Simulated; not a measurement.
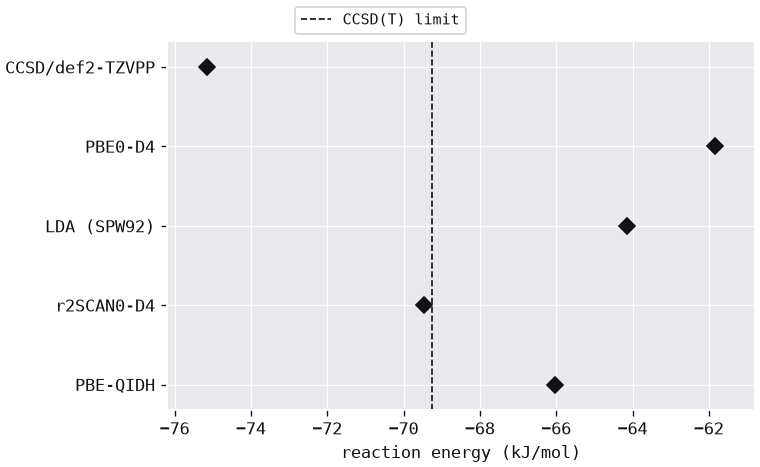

Electronic reaction energy of AlNH₃SCl ([NH2][Al]([SH])[Cl]) + HF (F) → AlNH₂ClF ([NH2][Al]([F])[Cl]) + H₂S (S) (SMILES in brackets) at several levels (functionals in def2-TZVPP unless a basis is named), isolated molecules at PBE0-D4 triple-zeta geometries, minima by their frequencies, no zero-point or thermal terms. The line is frozen-core CCSD(T) at the basis limit (MP2 extrapolated from triple and quadruple zeta, plus CCSD(T) less MP2 in a smaller set). PBE-QIDH holds a correlation term that converges slowly with the basis, so part of the distance to the limit is basis error. No dispersion term is added to PBE-QIDH. The distance of CCSD/def2-TZVPP to the limit includes basis error.

Question: Which level comes closest to the line (CCSD(T) limit), and which misses most?

Answer: Closest r2SCAN0-D4 (−69.5 kJ/mol), against −69.3 kJ/mol; farthest PBE0-D4 (−61.9 kJ/mol).

Question: Give the values.

Answer:
```
          level  kJ/mol  less CCSD(T) limit
CCSD/def2-TZVPP   −75.1                −5.9
        PBE0-D4   −61.9                 7.4
    LDA (SPW92)   −64.2                 5.1
     r2SCAN0-D4   −69.5                −0.2
       PBE-QIDH   −66.0                 3.2
  CCSD(T) limit   −69.3                 0.0
```
